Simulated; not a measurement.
# LuAs: how the settings move a single-point run

Aim: see which settings change the result for LuAs, by how much, and at what cost.

Program: an electronic-structure code. Level of theory: reference: DFT, r2SCAN, plane waves, PAW. These are calculated values, not measurements.

5 further runs of the same task are left out: 1 for a known fault of the program, 4 that didn't finish.

### 1 The structure to begin with

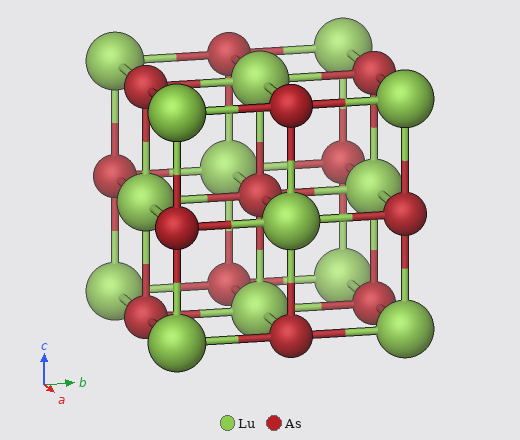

Start, viewed slightly off an axis; lutetium green, arsenic red. Atoms on the faces are drawn again on the opposite ones. The cell drawn here is the conventional one.

As a file:

```cif
data_structure
_symmetry_space_group_name_H-M 'Fm-3m'
_symmetry_Int_Tables_number 225
_cell_length_a 5.6786
_cell_length_b 5.6786
_cell_length_c 5.6786
_cell_angle_alpha 90.000
_cell_angle_beta 90.000
_cell_angle_gamma 90.000
_cell_volume 183.11
loop_
_atom_site_label
_atom_site_type_symbol
_atom_site_symmetry_multiplicity
_atom_site_Wyckoff_symbol
_atom_site_fract_x
_atom_site_fract_y
_atom_site_fract_z
_atom_site_occupancy
Lu1 Lu 4 a 0.00000 0.00000 0.00000 1
As1 As 4 b 0.50000 0.00000 0.00000 1
```

### 2 Reference

Contents of input.yaml:

```yaml
crystal:
  lattice:
    - [0.0, 2.83928503, 2.83928503]
    - [2.83928503, 0.0, 2.83928503]
    - [2.83928503, 2.83928503, 0.0]
  atoms:
    - { symbol: Lu, position: [0.0, 0.0, 0.0] }
    - { symbol: As, position: [0.5, 0.5, 0.5] }
kpoints:
  mp_grid: { grid: [6, 6, 6] }
hamiltonian:
  xc: r2scan
scf:
  occupations: { method: fermi_dirac, width: 0.02 }
  n_extra_bands: 4
output:
  forces: true
  stress: true
  eigenvalues: true
  write_density: true
  write_potential: true
  elf: true
  volumetric_format: npy
```

On the command line:

```sh
dft run input.yaml --threads 4 --pin off --max-ram 3686MiB --backend cpu --events-out ev --progress --plain --runs-dir out
```

The program printed (excerpt; [...] marks lines left out):

```text
Warning: RAYON_NUM_THREADS=4 ignored (pool sized by the plan → 4); use --threads N
scf.n_extra_bands = 4 over 20 filled bands (N_el = 40.0): the run solves 24 bands
[...]
Pseudopotentials: kind: paw
Pseudopotential: Lu, paw, valence charge 25, recommended cutoff 500 eV (meta_gga), Lu.paw
Pseudopotential: As, paw, valence charge 15, recommended cutoff 500 eV (meta_gga), As.paw
Functional definition: r2SCAN
[...]
Crystal: 2 atoms, lattice volume = 45.778 Å³
Basis set: ecut = 500 eV, 1211 PW (Γ), exchange–correlation on 120×120×120 points (64 copies of the dense FFT grid, shifted against one another)
Bands: 24, of which v1, the nominal top of the filled ones, is band 20 counted from 1 (19 counted from 0)
Symmetry: 48 space group operations
Space group: Fm-3m (ITA 225), of the structure as read, at distance tolerance 3.6e-5 Å
k-points: 16 of 216
[...]
SCF iter   1: F=—  HF=-19611.685824 eV  |F-HF|=—  |Δ(HF+E_count)|=         —  Δρ=9.12e-3  dr2=4.00e-2  dr2_τ=1.77e-2  ethr=1.77e-3  ⟨swp⟩=5.1  Hψ=1856  notcnv=0
[...]
SCF iter   7: F=-19611.684044 eV  HF=-19611.684044 eV  |F-HF|=5.85e-9  |Δ(HF+E_count)|=   1.09e-7  Δρ=4.57e-6  dr2=5.03e-9  dr2_τ=1.05e-9  ethr=2.36e-10  ⟨swp⟩=9.9  Hψ=2898  notcnv=0
[...]
SCF converged after 7 iterations
Free energy (F): -19611.684044 eV
[...]
E sigma→0 (E₀):  -19611.684043 eV
Entropy (-TS):   -0.000001 eV (-0.000 meV/atom)
Fermi energy:    13.311083 eV
[...]
--- Forces (eV/Å), atoms counted from 1 ---
  atom   1  Lu    -0.00000000     0.00000000     0.00000000
  atom   2  As     0.00000000    -0.00000000    -0.00000000
[...]
--- Stress (GPa, compression-positive) ---
       -0.047188      -0.000000      -0.000000
       -0.000000      -0.047188       0.000000
        0.000000      -0.000000      -0.047188
  P = ⅓ Tr σ = -0.0472 GPa (-0.472 kbar)
--- Band table (eV; the first three rows and the last of 16) ---
  k-point 0: bands = ["-44.3890", "-21.7461", "-21.7461", "-21.7287", "-21.7287", "-21.7287", "-14.3847", "-14.3847", "-14.3847", "1.3276", "8.4088", "8.4088", "8.4088", "8.4561", "8.4983", "8.4983", "8.4983", "13.9380", "13.9380", "13.9380", "15.1788", "15.1788", "15.1788", "16.0070"]
[...]
```

Wall time 4.3 s (4 threads of an x86-64 CPU, shared host); peak memory 0.48 GiB.

### 3 Variant: preconditioner none

Changes to input.yaml since step 2:

```diff
@@ -15,2 +15,3 @@
   n_extra_bands: 4
+  mixing: { preconditioner: none }
 output:
@@ -19,5 +20 @@
   eigenvalues: true
-  write_density: true
-  write_potential: true
-  elf: true
-  volumetric_format: npy
```

On the command line:

```sh
dft run input.yaml --threads 4 --pin off --max-ram 3686MiB --backend cpu --events-out ev --progress --plain --runs-dir out
```

The program printed (excerpt; [...] marks lines left out):

```text
Warning: RAYON_NUM_THREADS=4 ignored (pool sized by the plan → 4); use --threads N
scf.n_extra_bands = 4 over 20 filled bands (N_el = 40.0): the run solves 24 bands
[...]
[... 4 set-up lines as earlier in the session ...]
[...]
Crystal: 2 atoms, lattice volume = 45.778 Å³
Basis set: ecut = 500 eV, 1211 PW (Γ), exchange–correlation on 120×120×120 points (64 copies of the dense FFT grid, shifted against one another)
Bands: 24, of which v1, the nominal top of the filled ones, is band 20 counted from 1 (19 counted from 0)
[... 2 set-up lines as earlier in the session ...]
k-points: 16 of 216
[...]
SCF iter   1: F=—  HF=-19611.685824 eV  |F-HF|=—  |Δ(HF+E_count)|=         —  Δρ=9.12e-3  dr2=4.00e-2  dr2_τ=1.77e-2  ethr=1.77e-3  ⟨swp⟩=5.1  Hψ=1856  notcnv=0
[...]
SCF iter   7: F=-19611.684044 eV  HF=-19611.684044 eV  |F-HF|=5.86e-9  |Δ(HF+E_count)|=   1.09e-7  Δρ=4.57e-6  dr2=5.04e-9  dr2_τ=1.06e-9  ethr=2.36e-10  ⟨swp⟩=5.4  Hψ=1667  notcnv=0
[...]
SCF converged after 7 iterations
Free energy (F): -19611.684044 eV
[...]
E sigma→0 (E₀):  -19611.684043 eV
Entropy (-TS):   -0.000001 eV (-0.000 meV/atom)
Fermi energy:    13.311083 eV
[...]
--- Forces (eV/Å), atoms counted from 1 ---
  atom   1  Lu    -0.00000000     0.00000000    -0.00000000
  atom   2  As     0.00000000    -0.00000000    -0.00000000
[...]
--- Stress (GPa, compression-positive) ---
       -0.047184      -0.000000       0.000000
       -0.000000      -0.047184      -0.000000
        0.000000       0.000000      -0.047184
  P = ⅓ Tr σ = -0.0472 GPa (-0.472 kbar)
--- Band table (eV; the first three rows and the last of 16) ---
[... band rows left out ...]
[...]
```

Run time: 3.7 s. Hardware: 4 threads of an x86-64 CPU, shared host; peak memory 0.48 GiB.

Energy and cycle count are those of the reference, so the change (mixing) left the result and the number of cycles as they were.

### 4 Changed: occupations.width 0.2

Changes to input.yaml since step 2:

```diff
@@ -13,3 +13,3 @@
 scf:
-  occupations: { method: fermi_dirac, width: 0.02 }
+  occupations: { method: fermi_dirac, width: 0.2 }
   n_extra_bands: 4
@@ -19,5 +19 @@
   eigenvalues: true
-  write_density: true
-  write_potential: true
-  elf: true
-  volumetric_format: npy
```

On the command line:

```sh
dft run input.yaml --threads 4 --pin off --max-ram 3686MiB --backend cpu --events-out ev --progress --plain --runs-dir out
```

The program printed (excerpt; [...] marks lines left out):

```text
Warning: RAYON_NUM_THREADS=4 ignored (pool sized by the plan → 4); use --threads N
scf.n_extra_bands = 4 over 20 filled bands (N_el = 40.0): the run solves 24 bands
[...]
[... 4 set-up lines as earlier in the session ...]
[...]
Crystal: 2 atoms, lattice volume = 45.778 Å³
Basis set: ecut = 500 eV, 1211 PW (Γ), exchange–correlation on 120×120×120 points (64 copies of the dense FFT grid, shifted against one another)
Bands: 24, of which v1, the nominal top of the filled ones, is band 20 counted from 1 (19 counted from 0)
[... 2 set-up lines as earlier in the session ...]
k-points: 16 of 216
[...]
SCF iter   1: F=—  HF=-19611.696460 eV  |F-HF|=—  |Δ(HF+E_count)|=         —  Δρ=8.86e-3  dr2=3.63e-2  dr2_τ=1.76e-2  ethr=1.77e-3  ⟨swp⟩=5.1  Hψ=1836  notcnv=0
[...]
SCF iter  10: F=-19611.695278 eV  HF=-19611.695278 eV  |F-HF|=8.97e-9  |Δ(HF+E_count)|=   1.25e-8  Δρ=2.39e-6  dr2=4.07e-9  dr2_τ=4.45e-11  ethr=1.28e-10  ⟨swp⟩=5.2  Hψ=1561  notcnv=0
[...]
SCF converged after 10 iterations
Free energy (F): -19611.695278 eV
[...]
E sigma→0 (E₀):  -19611.680722 eV
Entropy (-TS):   -0.029113 eV (-14.557 meV/atom)
Fermi energy:    13.405348 eV
[...]
--- Forces (eV/Å), atoms counted from 1 ---
  atom   1  Lu    -0.00000000     0.00000000     0.00000000
  atom   2  As     0.00000000    -0.00000000    -0.00000000
[...]
--- Stress (GPa, compression-positive) ---
       -0.173933      -0.000000       0.000000
       -0.000000      -0.173933      -0.000000
       -0.000000       0.000000      -0.173933
  P = ⅓ Tr σ = -0.1739 GPa (-1.739 kbar)
--- Band table (eV; the first three rows and the last of 16) ---
[... band rows left out ...]
[...]
```

It took 4.9 s on 4 threads of an x86-64 CPU, shared host; peak memory 0.49 GiB.

Changing the smearing moves the energy by +1.7 meV/atom (σ→0 values).

### 5 Changing settings: accuracy high

Changes to input.yaml since step 2:

```diff
@@ -19,5 +19,2 @@
   eigenvalues: true
-  write_density: true
-  write_potential: true
-  elf: true
-  volumetric_format: npy
+accuracy: high
```

On the command line:

```sh
dft run input.yaml --threads 4 --pin off --max-ram 3686MiB --backend cpu --events-out ev --progress --plain --runs-dir out
```

The program printed (excerpt; [...] marks lines left out):

```text
Warning: RAYON_NUM_THREADS=4 ignored (pool sized by the plan → 4); use --threads N
scf.n_extra_bands = 4 over 20 filled bands (N_el = 40.0): the run solves 24 bands
[...]
[... 4 set-up lines as earlier in the session ...]
[...]
Crystal: 2 atoms, lattice volume = 45.778 Å³
Basis set: ecut = 500 eV, 1211 PW (Γ), exchange–correlation on 180×180×180 points (125 copies of the dense FFT grid, shifted against one another)
Bands: 24, of which v1, the nominal top of the filled ones, is band 20 counted from 1 (19 counted from 0)
[... 2 set-up lines as earlier in the session ...]
k-points: 16 of 216
[...]
SCF iter   1: F=—  HF=-19611.685825 eV  |F-HF|=—  |Δ(HF+E_count)|=         —  Δρ=9.12e-3  dr2=4.00e-2  dr2_τ=1.77e-2  ethr=1.77e-3  ⟨swp⟩=5.1  Hψ=1856  notcnv=0
[...]
SCF iter   9: F=-19611.684044 eV  HF=-19611.684044 eV  |F-HF|=3.64e-12  |Δ(HF+E_count)|=  8.37e-11  Δρ=6.08e-8  dr2=1.31e-12  dr2_τ=1.37e-13  ethr=1.00e-12  ⟨swp⟩=6.0  Hψ=1871  notcnv=0
[...]
SCF converged after 9 iterations
Free energy (F): -19611.684044 eV
[...]
E sigma→0 (E₀):  -19611.684044 eV
Entropy (-TS):   -0.000001 eV (-0.000 meV/atom)
Fermi energy:    13.311096 eV
[...]
--- Forces (eV/Å), atoms counted from 1 ---
  atom   1  Lu    -0.00000000     0.00000000     0.00000000
  atom   2  As     0.00000000    -0.00000000    -0.00000000
[...]
--- Stress (GPa, compression-positive) ---
       -0.047084      -0.000000      -0.000000
       -0.000000      -0.047084      -0.000000
       -0.000000      -0.000000      -0.047084
  P = ⅓ Tr σ = -0.0471 GPa (-0.471 kbar)
--- Band table (eV; the first three rows and the last of 16) ---
[... band rows left out ...]
[...]
```

It took 6.6 s on 4 threads of an x86-64 CPU, shared host; peak memory 0.73 GiB.

Changing the accuracy level hardly moves the energy: 0.0 meV/atom.

### 6 Variant: preconditioner resta

Changes to input.yaml since step 2:

```diff
@@ -15,2 +15,3 @@
   n_extra_bands: 4
+  mixing: { preconditioner: resta }
 output:
@@ -19,5 +20 @@
   eigenvalues: true
-  write_density: true
-  write_potential: true
-  elf: true
-  volumetric_format: npy
```

On the command line:

```sh
dft run input.yaml --threads 4 --pin off --max-ram 3686MiB --backend cpu --events-out ev --progress --plain --runs-dir out
```

The program printed (excerpt; [...] marks lines left out):

```text
Warning: RAYON_NUM_THREADS=4 ignored (pool sized by the plan → 4); use --threads N
scf.n_extra_bands = 4 over 20 filled bands (N_el = 40.0): the run solves 24 bands
[...]
[... 4 set-up lines as earlier in the session ...]
[...]
Crystal: 2 atoms, lattice volume = 45.778 Å³
Basis set: ecut = 500 eV, 1211 PW (Γ), exchange–correlation on 120×120×120 points (64 copies of the dense FFT grid, shifted against one another)
Bands: 24, of which v1, the nominal top of the filled ones, is band 20 counted from 1 (19 counted from 0)
[... 2 set-up lines as earlier in the session ...]
k-points: 16 of 216
[...]
SCF iter   1: F=—  HF=-19611.685824 eV  |F-HF|=—  |Δ(HF+E_count)|=         —  Δρ=9.12e-3  dr2=4.00e-2  dr2_τ=1.77e-2  ethr=1.77e-3  ⟨swp⟩=5.1  Hψ=1856  notcnv=0
[...]
SCF iter   8: F=-19611.684044 eV  HF=-19611.684044 eV  |F-HF|=4.63e-9  |Δ(HF+E_count)|=   4.50e-8  Δρ=6.89e-6  dr2=1.85e-8  dr2_τ=9.68e-10  ethr=2.50e-10  ⟨swp⟩=6.5  Hψ=2560  notcnv=0
[...]
SCF converged after 8 iterations
Free energy (F): -19611.684044 eV
[...]
E sigma→0 (E₀):  -19611.684043 eV
Entropy (-TS):   -0.000001 eV (-0.000 meV/atom)
Fermi energy:    13.311053 eV
[...]
--- Forces (eV/Å), atoms counted from 1 ---
  atom   1  Lu    -0.00000000    -0.00000000     0.00000000
  atom   2  As     0.00000000    -0.00000000     0.00000000
[...]
--- Stress (GPa, compression-positive) ---
       -0.047066      -0.000000       0.000000
       -0.000000      -0.047066      -0.000000
       -0.000000      -0.000000      -0.047066
  P = ⅓ Tr σ = -0.0471 GPa (-0.471 kbar)
--- Band table (eV; the first three rows and the last of 16) ---
[... band rows left out ...]
[...]
```

Wall time 4.3 s (4 threads of an x86-64 CPU, shared host); peak memory 0.49 GiB.

The changed mixing doesn't alter the result here (within 0.5 meV/atom).

### 7 Variant: ecutwfc 350

Changes to input.yaml since step 2:

```diff
@@ -19,5 +19,3 @@
   eigenvalues: true
-  write_density: true
-  write_potential: true
-  elf: true
-  volumetric_format: npy
+basis:
+  ecutwfc: 350
```

On the command line:

```sh
dft run input.yaml --threads 4 --pin off --max-ram 3686MiB --backend cpu --events-out ev --progress --plain --runs-dir out
```

The program printed (excerpt; [...] marks lines left out):

```text
Warning: basis.ecutwfc = 350 eV is below the records' recommended 500 eV, and the density's cutoff is lower with it unless basis.ecutrho_ratio is high enough to keep the records' density cutoff: compare with a run at a higher cutoff
Warning: RAYON_NUM_THREADS=4 ignored (pool sized by the plan → 4); use --threads N
scf.n_extra_bands = 4 over 20 filled bands (N_el = 40.0): the run solves 24 bands
[...]
[... 4 set-up lines as earlier in the session ...]
[...]
Crystal: 2 atoms, lattice volume = 45.778 Å³
Basis set: ecut = 350 eV, 701 PW (Γ), exchange–correlation on 100×100×100 points (64 copies of the dense FFT grid, shifted against one another)
Bands: 24, of which v1, the nominal top of the filled ones, is band 20 counted from 1 (19 counted from 0)
[... 2 set-up lines as earlier in the session ...]
k-points: 16 of 216
[...]
SCF iter   1: F=—  HF=-19611.667866 eV  |F-HF|=—  |Δ(HF+E_count)|=         —  Δρ=8.82e-3  dr2=3.95e-2  dr2_τ=2.23e-2  ethr=1.77e-3  ⟨swp⟩=5.3  Hψ=1565  notcnv=0
[...]
SCF iter   7: F=-19611.666848 eV  HF=-19611.666848 eV  |F-HF|=7.02e-10  |Δ(HF+E_count)|=   8.26e-8  Δρ=3.62e-6  dr2=3.26e-9  dr2_τ=2.11e-10  ethr=1.32e-10  ⟨swp⟩=3.6  Hψ=1827  notcnv=0
[...]
SCF converged after 7 iterations
Free energy (F): -19611.666848 eV
[...]
E sigma→0 (E₀):  -19611.666847 eV
Entropy (-TS):   -0.000001 eV (-0.000 meV/atom)
Fermi energy:    13.311090 eV
[...]
--- Forces (eV/Å), atoms counted from 1 ---
  atom   1  Lu    -0.00000000     0.00000000    -0.00000000
  atom   2  As     0.00000000     0.00000000     0.00000000
[...]
--- Stress (GPa, compression-positive) ---
       -0.007719      -0.000000       0.000000
        0.000000      -0.007719      -0.000000
       -0.000000      -0.000000      -0.007719
  P = ⅓ Tr σ = -0.0077 GPa (-0.077 kbar)
--- Band table (eV; the first three rows and the last of 16) ---
[... band rows left out ...]
[...]
```

It took 3.2 s on 4 threads of an x86-64 CPU, shared host; peak memory 0.41 GiB.

Changing the cutoff moves the energy by +8.6 meV/atom. The lower cutoff gives the higher energy: the smaller basis describes the state less well. The log warns that the cutoff is under what these potentials recommend, so the shift is basis error.

### 8 Changed: dispersion d4

Changes to input.yaml since step 2:

```diff
@@ -12,2 +12,3 @@
   xc: r2scan
+  dispersion: d4
 scf:
@@ -19,5 +20 @@
   eigenvalues: true
-  write_density: true
-  write_potential: true
-  elf: true
-  volumetric_format: npy
```

On the command line:

```sh
dft run input.yaml --threads 4 --pin off --max-ram 3686MiB --backend cpu --events-out ev --progress --plain --runs-dir out
```

The program printed (excerpt; [...] marks lines left out):

```text
Warning: RAYON_NUM_THREADS=4 ignored (pool sized by the plan → 4); use --threads N
scf.n_extra_bands = 4 over 20 filled bands (N_el = 40.0): the run solves 24 bands
[...]
[... 4 set-up lines as earlier in the session ...]
[...]
Crystal: 2 atoms, lattice volume = 45.778 Å³
Basis set: ecut = 500 eV, 1211 PW (Γ), exchange–correlation on 120×120×120 points (64 copies of the dense FFT grid, shifted against one another)
Bands: 24, of which v1, the nominal top of the filled ones, is band 20 counted from 1 (19 counted from 0)
[... 2 set-up lines as earlier in the session ...]
k-points: 16 of 216
[...]
SCF iter   1: F=—  HF=-19611.908172 eV  |F-HF|=—  |Δ(HF+E_count)|=         —  Δρ=9.12e-3  dr2=4.00e-2  dr2_τ=1.77e-2  ethr=1.77e-3  ⟨swp⟩=5.1  Hψ=1856  notcnv=0
[...]
SCF iter   7: F=-19611.906392 eV  HF=-19611.906392 eV  |F-HF|=5.86e-9  |Δ(HF+E_count)|=   1.09e-7  Δρ=4.57e-6  dr2=5.04e-9  dr2_τ=1.06e-9  ethr=2.36e-10  ⟨swp⟩=5.4  Hψ=1667  notcnv=0
[...]
SCF converged after 7 iterations
Free energy (F): -19611.906392 eV
[...]
E sigma→0 (E₀):  -19611.906391 eV
Entropy (-TS):   -0.000001 eV (-0.000 meV/atom)
Fermi energy:    13.311083 eV
[...]
--- Forces (eV/Å), atoms counted from 1 ---
  atom   1  Lu    -0.00000000    -0.00000000     0.00000000
  atom   2  As     0.00000000    -0.00000000     0.00000000
[...]
--- Stress (GPa, compression-positive) ---
       -0.777428      -0.000000       0.000000
       -0.000000      -0.777428      -0.000000
        0.000000       0.000000      -0.777428
  P = ⅓ Tr σ = -0.7774 GPa (-7.774 kbar)
--- Band table (eV; the first three rows and the last of 16) ---
[... band rows left out ...]
[...]
```

Run time: 3.6 s. Hardware: 4 threads of an x86-64 CPU, shared host; peak memory 0.48 GiB.

The energy moves by -111.2 meV/atom, nearly all of it the dispersion term itself (-111.2 meV/atom); that offset belongs to the model and is no gain or loss of stability; the pressure goes from 0.0 to -0.8 GPa.

### 9 All runs together

```csv
run,ending,energy change,pressure (GPa),gap (eV),force (eV/Å),cycles,time
reference,converged,0,0.0,0.00,0.00,7,4.3 s
1: preconditioner none,converged,0.0 meV/atom,0.0,0.00,0.00,7,3.7 s
2: occupations.width 0.2,converged,+1.7 meV/atom (σ→0),-0.2,0.00,0.00,10,4.9 s
3: accuracy high,converged,0.0 meV/atom,0.0,0.00,0.00,9,6.6 s
4: preconditioner resta,converged,0.0 meV/atom,0.0,0.00,0.00,8,4.3 s
5: ecutwfc 350,converged,+8.6 meV/atom,0.0,0.00,0.00,7,3.2 s
6: dispersion d4,converged,-111.2 meV/atom (offset of the dispersion model),-0.8,0.00,0.00,7,3.6 s
```

Times don't compare one to one where runs were asked for different outputs or read a saved state (see the inputs); cycles may leave out searches for a lower state.

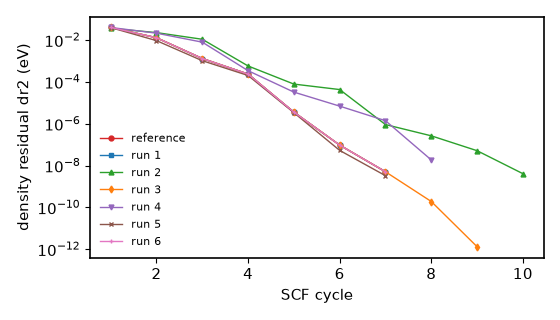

Residual by cycle in the longest SCF loop of each run; runs are numbered as in the table.

Run 5 ran under the cutoff that the potentials recommend, as the log warns, so basis error is mixed into its values. Of the variants the dearest is «accuracy high» (6.6 s), the cheapest «ecutwfc 350» (3.2 s), on a shared host.
